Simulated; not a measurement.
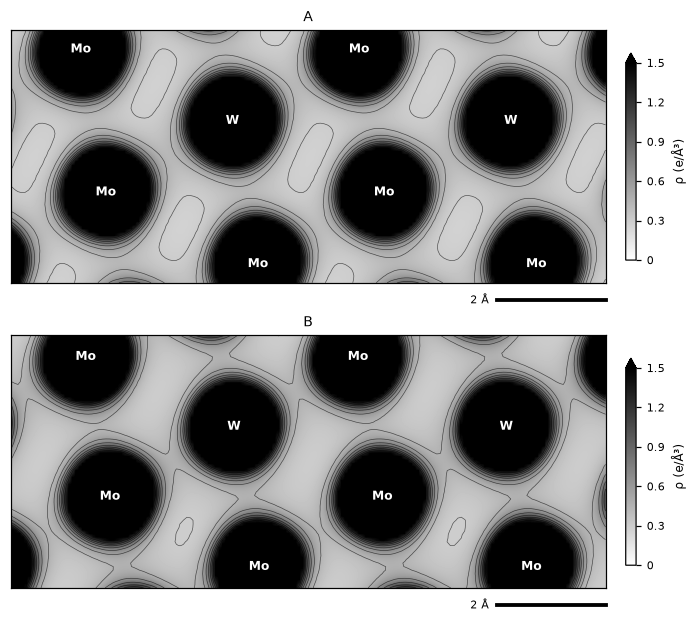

Mo2W. The valence electron density of two cells that differ in size, on the (11̄0) plane of each (indices in the axes of the calculation cell), at one length scale and on one colour scale; one has 14.0 and the other 14.9 Å³ an atom.

These are results of DFT PBE, scalar-relativistic, plane waves, PAW, not measurements.

Core electrons are frozen (PAW), and the valence fields are smoothed inside the atomic spheres.

> Which panel shows the smaller cell, and what does the compression change?

Panel B is the smaller cell, by 6 % in volume. From the larger cell to the smaller, the shortest Mo–W contact goes from 2.69 to 2.63 Å, and the density at its midpoint from 0.42 to 0.46 e/Å³; Mo–Mo goes from 2.68 to 2.62 Å, and the density at its midpoint from 0.4 to 0.44 e/Å³; the pressure goes from 19 to 46 GPa.

Of two timed runs behind this (PBE fixed-volume relaxation; inputs of 3 atoms), the shorter took 2.6 min of wall time and the longer 2.8 min, on one thread of Intel Xeon at 2.5 GHz (Skylake/Cascade Lake). The hosts were shared, and the program was a development build.
